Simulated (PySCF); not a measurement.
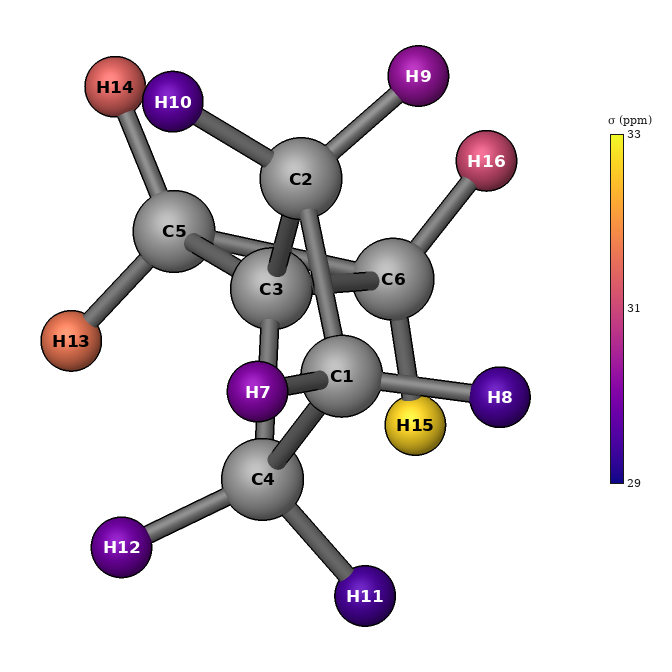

Atoms are coloured by their isotropic NMR shieldings (H only, the others grey). Geometry: a frame of a GFN2-xTB molecular-dynamics simulation, not a minimum. Level of theory: GIAO PBE0/pcSseg-1 NMR shielding, non-relativistic, gas phase (PySCF 2.14.0).

Give the isotropic NMR shieldings of the H atoms atom by atom.

```
atom  σ (ppm)
  H7    30.06
  H8    29.52
  H9    30.30
 H10    29.69
 H11    29.49
 H12    29.90
 H13    31.64
 H14    31.42
 H15    32.64
 H16    31.08
```

Timing: the PBE0/pcSseg-1 NMR shielding run behind this (16 atoms in its input) took 26 s of wall time on one thread of Arm Neoverse N1, with a peak memory of 0.72 GiB. The host was shared with other jobs, which can slow a run.
